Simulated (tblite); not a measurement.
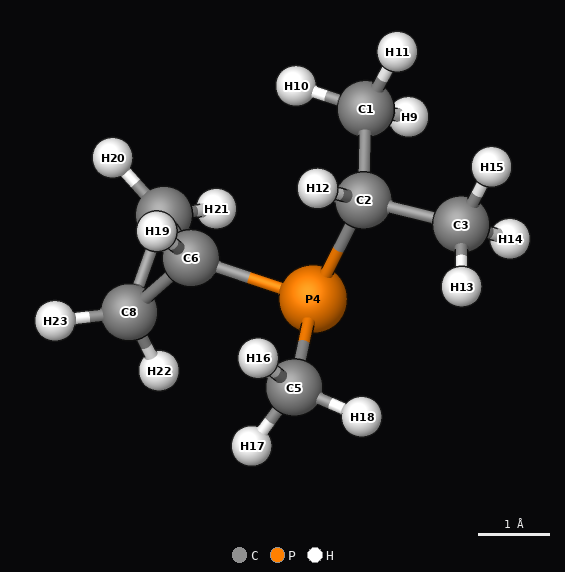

Starting structure of C₇H₁₅P. A ball-and-stick model, seen at a tilt.

All numbers below come from GFN2-xTB geometry optimisation, gas phase (tblite 0.8.0).

```xyz
23

C    -1.3765   -1.6468   -0.5193
C    -1.3395   -0.2807    0.1739
C    -2.6556    0.4396   -0.0160
P     0.0876    0.7478   -0.4624
C     0.1024    2.0974    0.7910
C     1.5105   -0.2348    0.1674
C     2.2326   -1.1147   -0.8155
C     2.8852    0.1557   -0.3289
H    -1.4883   -1.5408   -1.6029
H    -0.4851   -2.2327   -0.3238
H    -2.2371   -2.2355   -0.1565
H    -1.1948   -0.4581    1.2590
H    -2.7015    1.3912    0.5401
H    -2.8463    0.6629   -1.0796
H    -3.5011   -0.1598    0.3468
H     0.0612    1.7158    1.8194
H     1.0167    2.6979    0.6823
H    -0.7491    2.7633    0.6343
H     1.4464   -0.5737    1.2033
H     2.6343   -2.0571   -0.4419
H     1.8934   -1.1495   -1.8380
H     2.9795    0.9659   -1.0430
H     3.7202    0.0737    0.3658
```

**What does the optimiser find from here?**

H10 moves most after the best rigid fit: 0.098 Å. Largest moves by element: H 0.098 Å, P 0.059 Å, C 0.050 Å. Among the contacts that change: C7–C8 1.509 → 1.492 Å, C1–H11 1.104 → 1.089 Å, C2–C3 1.512 → 1.525 Å, P4–C5 1.842 → 1.853 Å. Among the angles between lasting bonds that change: H13–C3–H15 105.8° → 108.2°, C2–P4–C6 100.4° → 98.0°, C5–P4–C6 98.8° → 96.4°. Over 41 geometry steps the energy falls by 0.066 eV. The run took 0.34 s on 1 thread of Arm Neoverse V1 (shared host).

The structure at the end:

```xyz
23

C    -1.3525   -1.6324   -0.5172
C    -1.3349   -0.2789    0.1855
C    -2.6675    0.4383   -0.0052
P     0.0626    0.7660   -0.5129
C     0.1133    2.0848    0.7879
C     1.4704   -0.2221    0.1400
C     2.2241   -1.1216   -0.7958
C     2.8505    0.1478   -0.3244
H    -1.4872   -1.4963   -1.5887
H    -0.4193   -2.1672   -0.3544
H    -2.1722   -2.2454   -0.1441
H    -1.1526   -0.4288    1.2582
H    -2.6898    1.3807    0.5381
H    -2.8359    0.6458   -1.0606
H    -3.4871   -0.1824    0.3556
H     0.0511    1.6564    1.7879
H     1.0520    2.6266    0.6844
H    -0.7052    2.7854    0.6371
H     1.3665   -0.5498    1.1713
H     2.6028   -2.0584   -0.4135
H     1.8961   -1.1711   -1.8238
H     2.9467    0.9563   -1.0347
H     3.6634    0.0933    0.3847
```

After the run, drawn alike:

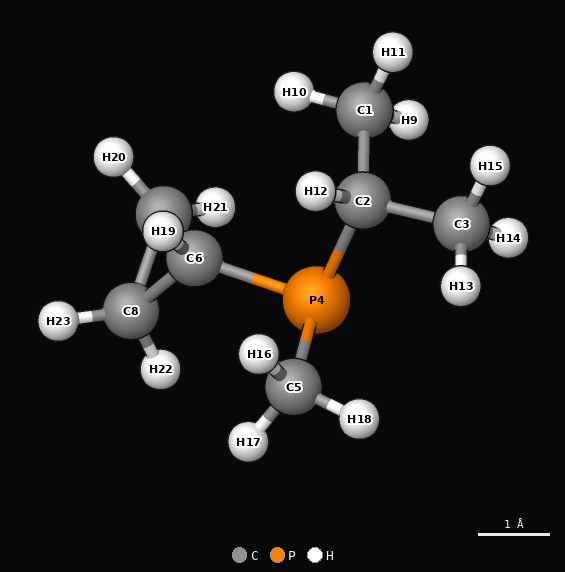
